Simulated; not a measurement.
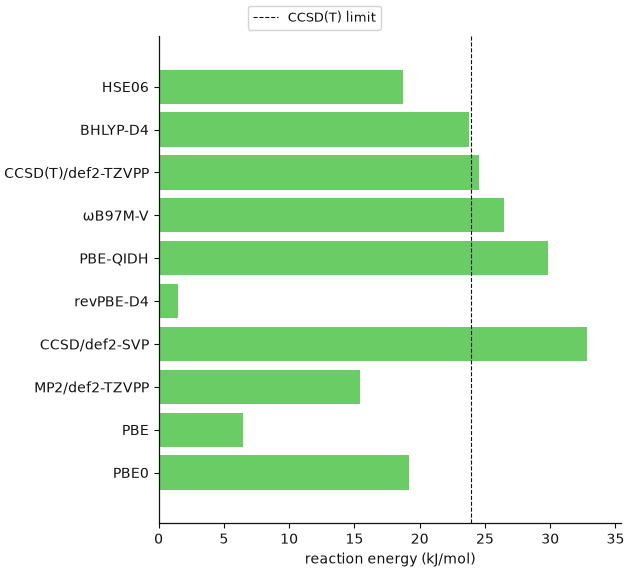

Electronic reaction energy of CH₆FNOSn (C[O][SnH]([NH2])[F]) → HF (F) + CH₅NOSn (C[O][Sn][NH2]) [singlet] (SMILES in brackets) at several levels (functionals in def2-TZVPP unless a basis is named), isolated molecules at PBE0-D4 triple-zeta geometries, minima by their frequencies, no zero-point or thermal terms. The line is frozen-core CCSD(T) at the basis limit (MP2 extrapolated from triple and quadruple zeta, plus CCSD(T) less MP2 in a smaller set). PBE-QIDH holds a correlation term that converges slowly with the basis, so part of the distance to the limit is basis error. No dispersion term is added to HSE06, PBE-QIDH, PBE and PBE0. The distance of CCSD(T)/def2-TZVPP, CCSD/def2-SVP and MP2/def2-TZVPP to the limit includes basis error. Core potentials past Kr.

What range do the values span, the line included?

Answer. From 1.5 kJ/mol (revPBE-D4) to 32.8 kJ/mol (CCSD/def2-SVP).

Which level comes closest to the line (CCSD(T) limit), and which misses most?

Answer. Closest BHLYP-D4 (23.8 kJ/mol), against 23.9 kJ/mol; farthest revPBE-D4 (1.5 kJ/mol).

Known limits of this run: outer-core shells are correlated without core-valence functions, which makes the correlated values less sure; spin-orbit coupling is left out, and with Sn it can shift these values; one conformer of each flexible molecule.
